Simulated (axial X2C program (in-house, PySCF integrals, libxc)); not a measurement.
# Run report: AtCo⁺, relativistic diatomic calculation

System: AtCo⁺, single determinant with M_S = 3/2 and |Λ| = 3.
Method: r2SCAN, spin-free X2C-1e, At dyall-cv3z, Co dyall-cv3z (cores contracted) (axial X2C program (in-house, PySCF integrals, libxc)).

Input file:
```
{"zs": [85, 27], "q": 1, "bas": ["dyall-cv3z", "dyall-cv3z"], "levels": ["PBE0", "HF", "r2SCAN"], "cc": true, "r0": 2.58, "thr": -1.0, "nmax": 90, "npts": 10, "nst": 2, "ntry": 6}
```

The line is the task of a batch: nuclear charges, charge, bases, the levels to run, a first guess of the distance and further settings. This report covers r2SCAN without spin-orbit coupling. The log is that of the reference distance 2.505 Å.

Hardware: 1 thread of Arm Neoverse V1, 24 GiB of memory available, shared host.

Launched within a batch (the task file carries these settings):
```bash
python <driver script> task.json out
```

Output:
```
spin-free X2C-1e  r2SCAN
basis functions 256  fitting functions 1417  grid points 5802
iter        total energy     max residual
   1     -24266.891547946     4.45e-01
   2     -24266.894826102     2.87e-02
   3     -24266.896864338     1.50e-01
   4     -24266.897478453     6.81e-03
   5     -24266.897789477     3.93e-02
   6     -24266.897851953     7.87e-03
   7     -24266.897858192     5.91e-03
   8     -24266.897862444     2.17e-03
   9     -24266.897862647     2.16e-04
  10     -24266.897862664     1.64e-04
  11     -24266.897862667     4.57e-05
  12     -24266.897862668     1.34e-05
converged
one-electron -34093.27638907  Coulomb 9822.52427484  exact exchange 0.00000000  xc functional -480.96079796  nuclear repulsion 484.81504953
```

The points of the curve:

```tsv
R (Å)	E (hartree)	dipole (D; origin at the first atom, positive when the second is positive)	highest filled (eV)	lowest empty (eV)
2.280	−24266.889966	8.38	−11.10	−11.21
2.355	−24266.895730	8.70	−11.03	−11.21
2.430	−24266.898065	9.01	−10.96	−11.21
2.505	−24266.897863	9.31	−10.89	−11.21
2.593	−24266.895344	9.65	−10.81	−11.21
2.680	−24266.891139	9.99	−10.74	−11.20
```

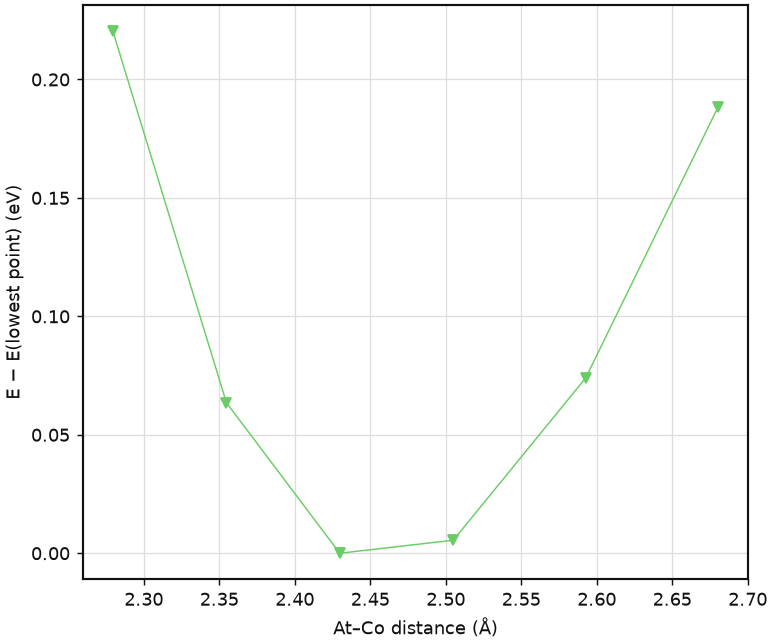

Energy at 6 bond lengths, for one set of occupations held fixed; the line joins the points. A polynomial of degree 4 through 6 points gives rₑ = 2.460 Å, ωₑ = 251.5 cm⁻¹, ωₑxₑ = 0.69 cm⁻¹ and Bₑ = 0.06055 cm⁻¹. The minimum lies 2.40 eV below At + Co⁺, each computed as one determinant at the same level.

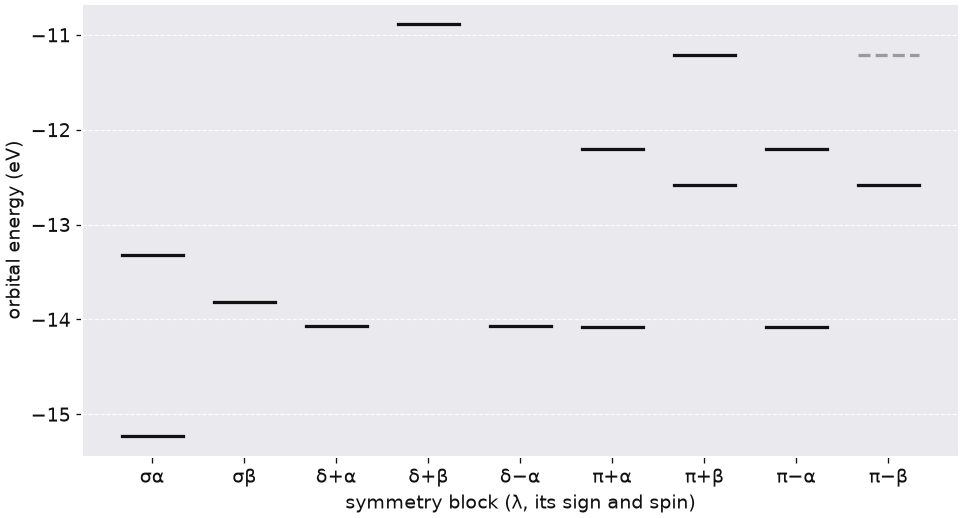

Orbital energies near the frontier at 2.50 Å, filled (solid) and empty (dashed); a label such as π−α means λ = −1 and α spin. The highest filled orbital (δ+β; 100 % Co d) lies at −10.89 eV, the lowest empty one (π−β; 53 % At p, 44 % Co d) at −11.21 eV.

Results in brief:

- outcome: converged
- bond length rₑ: 2.460 Å
- ωₑ: 251.5 cm⁻¹
- energy at the minimum: −24266.89825 hartree
- depth below the fragments: 2.40 eV
- largest ⟨S²⟩ along the curve: 3.76
- wall time: 9.6 s
- peak memory: 1 GiB

Remarks:

To bear in mind: 6 of the 10 points asked for were kept; at every distance an empty level lies below a filled one, since the occupations are held fixed.
